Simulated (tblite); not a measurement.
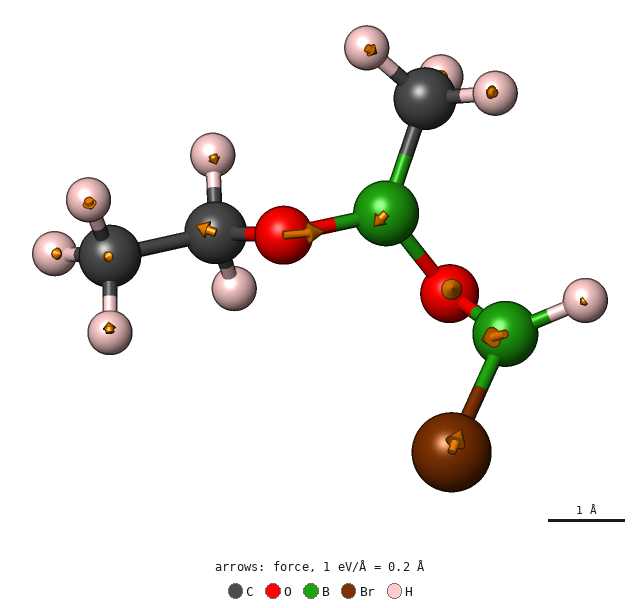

Starting geometry of C3H9B2BrO2 with the computed forces as orange arrows. The picture is a ball-and-stick view, seen at a tilt.

All numbers below come from tblite, GFN2-xTB geometry optimisation, gas phase. 

What follows when this structure is relaxed?

Answer. It isn't relaxed: the largest force vector, on an O atom, is 4.26 eV/Å. The final displacements have little in common with the starting forces (cosine between the two patterns 0.28). The energy falls by 221.7 kJ/mol in 130 geometry steps. An O atom moves most after the best rigid fit: 1.37 Å. Largest moves by element: O 1.37 Å, Br 1.34 Å, H 1.14 Å, C 0.55 Å, B 0.32 Å. Among the contacts that change: B–O 1.463 → 1.291 Å, B–O 1.483 → 1.345 Å, B–O 1.459 → 1.352 Å, B–Br 2.005 → 1.901 Å. Among the angles between lasting bonds that change: B–O–B 105.9° → 157.3°, C–O–B 108.7° → 125.7°, O–B–C 119.0° → 126.2°. Among other motions, groups turn about B–O by about 95°, B–O by about 95°, C–O by about 90°. The run took 0.81 s on 1 thread of Arm Neoverse V2 (shared host).
